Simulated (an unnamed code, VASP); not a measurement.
# N2O: VASP beside the unnamed code

Aim: how closely do two programs agree when they are given the same cell, functional and k mesh? The structure shown is the end of the VASP relaxation below.

Main program and level: unnamed code; plane waves, with VASP 6.6.1 beside it; single point at PBE.

**1. The starting structure**

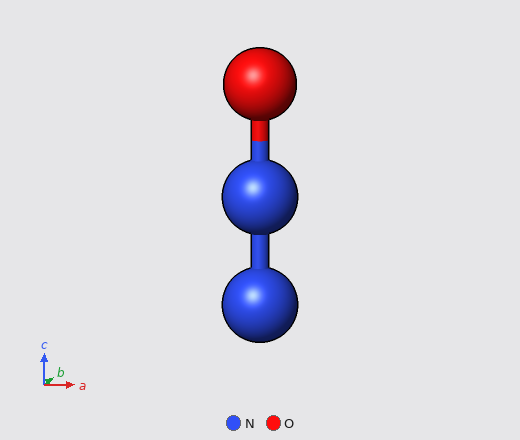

The cell as given, slightly off an axis (nitrogen blue, oxygen red).

The cell holds 3 atoms: 2 N and 1 O. Its edges and angles: a = 11.000 Å, b = 11.500 Å, c = 15.000 Å, α = 90.0°, β = 90.0°, γ = 90.0°. Vacuum lies along a, b and c.

**2. VASP: relaxation, PBE**

This run makes the geometry at which the two programs are then compared.

Lines of VASP's logs that name or quote its potential files are left out.

File INCAR:

```
SYSTEM = N2O
PREC = Normal
ENCUT = 400
EDIFF = 1E-05
NELM = 120
ISMEAR = 0
SIGMA = 0.01
LREAL = Auto
ALGO = Fast
GGA = PE
NBANDS = 14
LORBIT = 11
LWAVE = .FALSE.
LCHARG = .FALSE.
NCORE = 4
IBRION = 2
NSW = 40
ISIF = 2
EDIFFG = -0.03
POTIM = 0.4
MAXMIX = 40
ISYM = 0
```

File POSCAR:

```
N2O
1.0
   11.0000000000      0.0000000000      0.0000000000
    0.0000000000     11.5000000000      0.0000000000
    0.0000000000      0.0000000000     15.0000000000
N O
2 1
Direct
    0.5000000000      0.5000000000      0.4187366700
    0.5000000000      0.5000000000      0.5007300000
    0.5000000000      0.5000000000      0.5812633300
```

File KPOINTS:

```
Automatic mesh
0
Gamma
1 1 1
0 0 0
```

PAW data sets: N and O (PBE family, release 64).

Launch:

```
mpirun -np 4 vasp_gam
```

Numbers of over 12 decimals in the logs are rounded to 6 here.

What it wrote:

```text
[banner, memory and clock lines left out]
running    4 mpi-ranks, on    1 nodes
 distrk:  each k-point on    4 cores,    1 groups
 distr:  one band on    4 cores,    1 groups

 POSCAR found type information on POSCAR N O
 POSCAR found :  2 types and       3 ions
|                                                                             |
|               ----> ADVICE to this user running VASP <----                  |
|                                                                             |
|     You have a (more or less) 'small supercell' and for smaller cells       |
|     it is recommended to use the reciprocal-space projection scheme!        |
|     The real-space optimization is not efficient for small cells and it     |
|     is also less accurate ...                                               |
|     Therefore, set LREAL=.FALSE. in the INCAR file.                         |
|                                                                             |

 LDA part: xc-table for (Slater+PW92), standard interpolation
 POSCAR, INCAR and KPOINTS ok, starting setup
 FFT: planning ... GRIDC
 FFT: planning ... GRID_SOFT
 FFT: planning ... GRID
 WAVECAR not read
 entering main loop
       N       E                     dE             d eps       ncg     rms          rms(c)
DAV:   1     0.128587410733E+03    0.12859E+03   -0.39097E+03    44   0.506E+02
DAV:   2     0.431744087803E+01   -0.12427E+03   -0.12295E+03    50   0.112E+02
DAV:   3    -0.211422478034E+02   -0.25460E+02   -0.25417E+02    40   0.832E+01
DAV:   4    -0.219945491205E+02   -0.85230E+00   -0.83596E+00    40   0.171E+01
DAV:   5    -0.220131614717E+02   -0.18612E-01   -0.18406E-01    28   0.228E+00    0.833E+00
RMM:   6    -0.212165545705E+02    0.79661E+00   -0.22883E+00    28   0.930E+00    0.466E+00
RMM:   7    -0.210923512694E+02    0.12420E+00   -0.33621E-01    28   0.428E+00    0.274E+00
RMM:   8    -0.210598648115E+02    0.32486E-01   -0.19840E-01    28   0.279E+00    0.139E+00
RMM:   9    -0.210473178161E+02    0.12547E-01   -0.57128E-02    28   0.167E+00    0.376E-01
RMM:  10    -0.210487323378E+02   -0.14145E-02   -0.14582E-02    28   0.784E-01    0.199E-01
RMM:  11    -0.210495630150E+02   -0.83068E-03   -0.24452E-03    28   0.370E-01    0.569E-02
RMM:  12    -0.210509192647E+02   -0.13562E-02   -0.70740E-04    30   0.161E-01    0.447E-02
RMM:  13    -0.210519141098E+02   -0.99485E-03   -0.22658E-04    28   0.884E-02    0.106E-02
RMM:  14    -0.210524386135E+02   -0.52450E-03   -0.97275E-05    26   0.488E-02    0.105E-02
RMM:  15    -0.210529889617E+02   -0.55035E-03   -0.13786E-04    26   0.509E-02    0.103E-02
RMM:  16    -0.210531487101E+02   -0.15975E-03   -0.28077E-05    23   0.267E-02    0.414E-03
RMM:  17    -0.210532422399E+02   -0.93530E-04   -0.24810E-05    23   0.203E-02    0.441E-03
RMM:  18    -0.210533002624E+02   -0.58023E-04   -0.51644E-06    20   0.127E-02    0.190E-03
RMM:  19    -0.210533061341E+02   -0.58717E-05   -0.11511E-06    16   0.619E-03
   1 F= -.21053306E+02 E0= -.21053306E+02  d E =-.210533E+02
[... from here on, the cycles between the ionic steps are left out ...]
   3 F= -.21132849E+02 E0= -.21132849E+02  d E =-.795425E-01
   4 F= -.21192050E+02 E0= -.21192050E+02  d E =-.138744E+00
   5 F= -.21325903E+02 E0= -.21325903E+02  d E =-.272597E+00
   6 F= -.21337363E+02 E0= -.21337363E+02  d E =-.284057E+00
   7 F= -.21337888E+02 E0= -.21337888E+02  d E =-.284582E+00
   8 F= -.21054394E+02 E0= -.21054394E+02  d E =0.283494E+00
   9 F= -.21392781E+02 E0= -.21392781E+02  d E =-.548922E-01
  10 F= -.21392805E+02 E0= -.21392805E+02  d E =-.549163E-01
  11 F= -.21379160E+02 E0= -.21379160E+02  d E =0.136452E-01
 trial-energy change:    0.013645  1 .order    0.013278   -0.004891    0.031446
 step:   0.0916(harm=  0.0965)  dis= 0.00108  next Energy=   -21.393117 (dE=-0.312E-03)
 bond charge predicted
       N       E                     dE             d eps       ncg     rms          rms(c)
DAV:   1    -0.213935891014E+02   -0.14429E-01   -0.54675E-01    28   0.625E+00    0.353E-01
RMM:   2    -0.213929416250E+02    0.64748E-03   -0.11256E-02    28   0.951E-01    0.468E-02
RMM:   3    -0.213930668487E+02   -0.12522E-03   -0.13042E-03    28   0.318E-01    0.723E-03
RMM:   4    -0.213931111731E+02   -0.44324E-04   -0.32683E-04    30   0.132E-01    0.154E-02
RMM:   5    -0.213931180158E+02   -0.68428E-05   -0.44521E-05    23   0.545E-02
  12 F= -.21393118E+02 E0= -.21393118E+02  d E =-.313314E-03
 curvature:  -0.05 expect dE=-0.214E-07 dE for cont linesearch -0.118E-07
 trial: gam=-0.00686 g(F)=  0.423E-06 g(S)=  0.000E+00 ort = 0.409E-04 (trialstep = 0.592E+00)
 search vector abs. value=  0.198E-06
 reached required accuracy - stopping structural energy minimisation
```

From OUTCAR (step 2):

```text
ion  position               nearest neighbor table
   1  0.500  0.500  0.419-   2 1.23
   2  0.500  0.500  0.501-   3 1.21   1 1.23
   3  0.500  0.500  0.581-   2 1.21

 Found      1 irreducible k-points:

   k-points           NKPTS =      1   k-points in BZ     NKDIM =      1   number of bands    NBANDS=     14

   dimension x,y,z NGX =    54 NGY =   56 NGZ =   80
   dimension x,y,z NGXF=   108 NGYF=  112 NGZF=  160

   ENCUT  =  400.0 eV  29.40 Ry    5.42 a.u.  17.94 18.75 24.46*2*pi/ulx,y,z

   NELECT =      16.0000    total number of electrons

 k-points in reciprocal lattice and weights: Automatic mesh
   0.00000000  0.00000000  0.00000000       1.000

 average (electrostatic) potential at core
       1 -75.7042       2 -79.2957       3 -83.0506

 E-fermi :  -8.2243

 k-point     1 :       0.0000    0.0000    0.0000
  band No.  band energies     occupation
    ...
      4     -13.6950      2.00000
      5     -13.6937      2.00000
      6     -11.4071      2.00000
      7      -8.2828      2.00000
      8      -8.2815      2.00000
      9      -1.7128      0.00000
     10      -1.7118      0.00000
     11      -0.6678      0.00000
     12       0.3070      0.00000
     13       0.5255      0.00000
    ...

  Total       -1.8902398     -1.8163922     -1.4302393     -0.0000339      0.0000021      0.0000025
  in kB       -1.5960471     -1.5336930     -1.2076401     -0.0000287      0.0000018      0.0000021
  external PRESSURE =      -1.4457934 kB  Pullay stress =       0.0000000 kB

  energy-cutoff  :      400.00
  volume of cell :     1897.50
      direct lattice vectors                 reciprocal lattice vectors
    11.000000000  0.000000000  0.000000000     0.090909091  0.000000000  0.000000000
     0.000000000 11.500000000  0.000000000     0.000000000  0.086956522  0.000000000
     0.000000000  0.000000000 15.000000000     0.000000000  0.000000000  0.066666667

 POSITION                                       TOTAL-FORCE (eV/Angst)
 -----------------------------------------------------------------------------------
      5.50000      5.75000      6.33971        -0.000002      0.000003     -0.000835
      5.50000      5.75000      7.48578        -0.000000      0.000002      0.002643
      5.50000      5.75000      8.68546         0.000002     -0.000005     -0.001808
 -----------------------------------------------------------------------------------
    total drift:                                0.000002     -0.000002      0.003887

  FREE ENERGIE OF THE ION-ELECTRON SYSTEM (eV)
  ---------------------------------------------------
  free  energy   TOTEN  =       -21.3931180158 eV

  energy  without entropy=      -21.3931180158  energy(sigma->0) =      -21.39311802

 reached required accuracy - stopping structural energy minimisation

 total charge
# of ion       s       p       d       tot
------------------------------------------
    1        1.359   2.398   0.000   3.757
    2        1.287   2.669   0.000   3.956
    3        1.631   3.464   0.000   5.095
--------------------------------------------------
tot          4.277   8.531   0.000  12.808
```

CONTCAR:

```
N2O
   1.00000000000000
    11.0000000000000000    0.0000000000000000    0.0000000000000000
     0.0000000000000000   11.5000000000000000    0.0000000000000000
     0.0000000000000000    0.0000000000000000   15.0000000000000000
  N               O
     2     1
Direct
     0.5000000034008297    0.4999999976056867    0.4226475689269597
     0.5000000008363997    0.4999999966059165    0.4990518024492532
     0.4999999957627704    0.5000000057883969    0.5790306286237841
```

**3. The unnamed code: single point, PBE**

The unnamed code runs on its default PAW (the set named soft_2) files.

The same cell, functional, mesh and smearing now go to the unnamed code, which takes its cutoff from its data sets.

File input.yaml:

```yaml
crystal:
  lattice:
    - [11.0, 0.0, 0.0]
    - [0.0, 11.5, 0.0]
    - [0.0, 0.0, 15.0]
  atoms:
    - { symbol: "N", position: [0.5, 0.5, 0.42264757] }
    - { symbol: "N", position: [0.5, 0.5, 0.4990518] }
    - { symbol: O, position: [0.5, 0.50000001, 0.57903063] }
hamiltonian:
  xc: pbe
  pseudopotentials: { kind: paw }
kpoints:
  mp_grid: { grid: [1, 1, 1] }
scf:
  occupations: { method: gaussian, width: 0.01 }
  n_extra_bands: 4
output:
  forces: true
  eigenvalues: true
```

Launch:

```
dft run input.yaml --threads 4 --pin off --max-ram 9216MiB --backend cpu --events-out ev --progress --plain --runs-dir out
```

What it wrote:

```text
scf.n_extra_bands = 4 over 8 filled bands (N_el = 16.0): the run solves 12 bands
Engine: dft, aarch64-unknown-linux-gnu
Pseudopotentials: kind: paw
Pseudopotential: N, paw, valence charge 5, recommended cutoff 420 eV (normal), N.paw
Pseudopotential: O, paw, valence charge 6, recommended cutoff 420 eV (normal), O.paw
Functional definition: PBE
  parameter kappa = 0.804
  parameter beta = 0.066725
  exchange = pbe_x(kappa = kappa, mu = beta*pi^2/3)
  correlation = pbe_c(beta = beta)
Crystal: 3 atoms, lattice volume = 1897.500 Å³
Basis set: ecut = 420 eV, 37133 PW (Γ), exchange–correlation on 150×160×216 points (8 copies of the dense FFT grid, shifted against one another)
Bands: 12, of which v1, the nominal top of the filled ones, is band 8 counted from 1 (7 counted from 0)
Symmetry: 4 space group operations
Space group: Pmm2 (ITA 25), of the structure as read, at distance tolerance 1.2e-4 Å
k-points: 1
Non-local potential: N, projectors of the file, l = 0: 2, l = 1: 2, l = 2: 1
Non-local potential: O, projectors of the file, l = 0: 2, l = 1: 2, l = 2: 1
PAW form: soft (Blöchl's): semilocal exchange-correlation on the pseudo side does not see the compensation charge
PAW one-centre angular grid: N, 110 points (default); XC on 64 Gauss nodes
PAW one-centre angular grid: O, 110 points (default); XC on 64 Gauss nodes
Initial density: superposition of atomic densities (neutral atoms: chi_scale 0, normalization atom), corrected by the library's trained network
Initial wavefunctions: pseudopotential atomic-orbital guess
Functional: x = pbe(κ = 0.804, μ = 0.219515), c = pbe(β = 0.066725)
SCF iter   1: F=—  HF=-1332.769216 eV  |F-HF|=—  |Δ(HF+E_count)|=         —  Δρ=1.82e-3  dr2=7.77e-2  ethr=1.77e-3  ⟨swp⟩=8.0  Hψ=91  notcnv=0
preconditioner: auto → Resta (q_TF=auto, 1.231 Å⁻¹)  ε∞=1.1  [insulator: Δε(μ)=6.665 eV  Ē_g=10.707 eV  σ=0.010 eV  W_gap=1.00  n_scr=56 (ndim 8)  ℏωp=3.0 eV  f_vac=0.946  D(μ)=0.00/eV (n_scr^D=0)  ε∞_Penn≈1.1  vacuum switching on, ρ_ref=8.3e-3 e/Å³]
SCF iter   2: F=—  HF=-1332.768794 eV  |F-HF|=—  |Δ(HF+E_count)|=   4.21e-4  Δρ=1.84e-3  dr2=5.55e-2  ethr=4.86e-4  ⟨swp⟩=3.0  Hψ=36  notcnv=0
SCF iter   3: F=—  HF=-1332.759400 eV  |F-HF|=—  |Δ(HF+E_count)|=   9.39e-3  Δρ=5.41e-4  dr2=6.29e-3  ethr=3.47e-4  ⟨swp⟩=2.0  Hψ=21  notcnv=0
SCF iter   4: F=—  HF=-1332.760347 eV  |F-HF|=—  |Δ(HF+E_count)|=   9.47e-4  Δρ=3.17e-4  dr2=1.61e-3  ethr=3.93e-5  ⟨swp⟩=4.0  Hψ=32  notcnv=0
SCF iter   5: F=—  HF=-1332.761431 eV  |F-HF|=—  |Δ(HF+E_count)|=   1.08e-3  Δρ=1.29e-4  dr2=2.20e-4  ethr=1.01e-5  ⟨swp⟩=4.0  Hψ=23  notcnv=0
SCF iter   6: F=—  HF=-1332.761817 eV  |F-HF|=—  |Δ(HF+E_count)|=   3.86e-4  Δρ=2.71e-5  dr2=8.85e-6  ethr=1.37e-6  ⟨swp⟩=4.0  Hψ=23  notcnv=0
SCF iter   7: F=—  HF=-1332.761905 eV  |F-HF|=—  |Δ(HF+E_count)|=   8.84e-5  Δρ=4.76e-6  dr2=1.89e-7  ethr=5.53e-8  ⟨swp⟩=4.0  Hψ=25  notcnv=0
SCF iter   8: F=-1332.761907 eV  HF=-1332.761907 eV  |F-HF|=4.63e-9  |Δ(HF+E_count)|=   1.90e-6  Δρ=7.56e-7  dr2=7.17e-9  ethr=6.25e-10  ⟨swp⟩=13.0  Hψ=71  notcnv=0
SCF 1 converged in 8 iterations: F = -1332.761907 eV  dr2 = 7.17e-9
  greatest PAW one-centre occupation: 0.881 electrons in one spin orbital (limit 2), on the O atom at site 2 (counted from 0), in its partial waves of l = 0
SCF converged after 8 iterations
Free energy (F): -1332.761907 eV
Harris-Foulkes:  -1332.761907 eV  (|F-HF|=4.63e-9)
Internal energy: -1332.761907 eV  (E = F + TS)
E sigma→0 (E₀):  -1332.761907 eV
Fermi energy:    -4.952992 eV
--- Per-component energies (eV) ---
  E_band       = -255.838547
  E_kinetic    = 427.567001
  E_local      = -2989.733957  (includes V_loc(G=0)·N_el)
  E_nonlocal   = 142.040921
  E_hartree    = 1238.218437
  E_xc         = -187.737557
  E_vxc        = -238.295916  (∫ρ·V_xc dr)
  E_paw        = -412.423432  (= ΣΔE_a)
  E_vpaw       = -73.859258  (= ΣTr[D̂ρ^β])
  E_aug_tail   = 0.002580  (compensation charges beyond the density's cutoff)
  E_ewald      = 449.304100
  E_smearing   = -0.000000  (= −TS)
  E_closure    = -0.000000  (closes the sum)
  Σ components = -1332.761907   (vs F -1332.761907, Δ=0.00e0)
--- Forces (eV/Å), atoms counted from 1 ---
  atom   1  N      0.00000000     0.00000000     1.02459893
  atom   2  N      0.00000000     0.00000000    -0.23582749
  atom   3  O      0.00000000     0.00000000    -0.78878021
  max |Σ_I F_I| component: 8.77e-6 eV/Å
--- Band table (eV) ---
  k-point 0: bands = [... 4 lower, -13.6244, -11.4249, -8.2219, -8.2218, -1.6842, -1.6839, -0.6088, 0.3792]
```

Wall time 1.7 s (4 threads of Arm Neoverse V1, shared host); peak memory 0.91 GiB; 5.9 s of CPU time.

**4. Side by side**

Known differences besides the PAW data sets themselves: the cutoff is 420 eV in the unnamed code and 400 eV in VASP (PREC = Normal, projectors in real space); VASP leaves aspherical gradient terms in its spheres out (LASPH is not set), the unnamed code keeps them. Total energies have different zeros and are not compared.

Compared:

| quantity | unnamed code | VASP | difference |
| --- | --- | --- | --- |
| gap on the k mesh (eV) | 6.538 | 6.569 | -0.031 |

At this near-relaxed geometry the largest component of a force difference is 1025 meV/Å.

**5. Looking for the cause**

The difference is large enough to ask for its cause, so further runs change the set-up of one program at a time, as the table lists.

| run | r.m.s. force difference (meV/Å) |
| --- | --- |
| as above | 438 |
| unnamed code's larger PAW set (cutoff 900 eV) | 460 |
| norm-conserving potentials (cutoff 1240 eV) | 448 |

Wall times of the further runs, in the table's order: the unnamed code 6.8 s and the unnamed code 7.4 s, on 4 threads of Arm Neoverse V1, shared host.

**6. Summary of results**

| Property | Result |
| --- | --- |
| r.m.s. force difference (single point, PBE) | 438 meV/Å |

In words: The r.m.s. force difference is 438 meV/Å (single point, PBE), beyond the 12 meV/Å picked in this series as the mark of a large difference. For single point, PBE: no further run halves the r.m.s. force difference; only the unnamed code's side was varied, and the unnamed code's runs with other potentials lie closer to each other than to VASP, which for this quantity points to VASP's side; this was not tested here. How closely two codes agree says nothing of how well the functional describes the real material.

[Lines on the potential files, build, host, timing and source positions are cut from VASP's logs without a mark.]

[Logs are printed without paths, hosts, clocks, repeated set-up lines and the standing remarks that a program may print on its own settings, such as how far it seeks lower states.]

[Hosts, paths, dates, database ids (printed as entryN), source tags and the programs' standing remarks are cut or masked in the printed files.]
